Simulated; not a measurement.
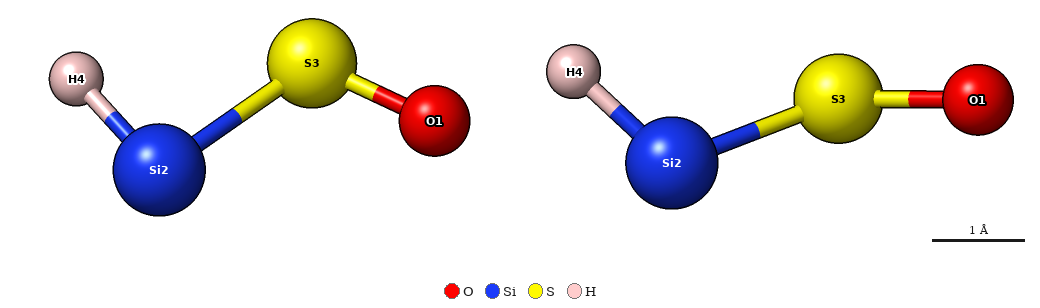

Two geometries of SiHSO (multiplicity 2), drawn at one scale. One is the start of a relaxation, the other its converged end. Style: ball-and-stick. Shown at a tilt.

Level of theory: UKS PBE-D4/def2-SVP. Set-up: force threshold 0.03 eV/Å; at most 250 steps.

Which one is relaxed?

Answer. The left one is the relaxed one. Over 9 accepted moves (10 points after the start) the energy falls by 0.964 eV. Largest force component: 3.1 eV/Å at the start, 0.0021 eV/Å at the end. The line search rejected the trial step at point 3 of the run, counted from 0. The largest move after the best rigid fit is that of S3, 0.41 Å. By element the largest moves are S 0.41 Å, O 0.38 Å, H 0.36 Å, Si 0.31 Å. Near-neighbour distances that change, for instance: O1–S3 1.710 → 1.560 Å, Si2–S3 2.073 → 2.211 Å, Si2–H4 1.482 → 1.553 Å. Among the angles between lasting bonds that change: S3–Si2–H4 110.3° → 84.4°, O1–S3–Si2 128.1° → 107.6°. Among other motions, groups turn about Si2–S3 by about 45°. Cost: 7 s on 2 threads of AMD EPYC 9R45 96-Core, with other jobs on the host.
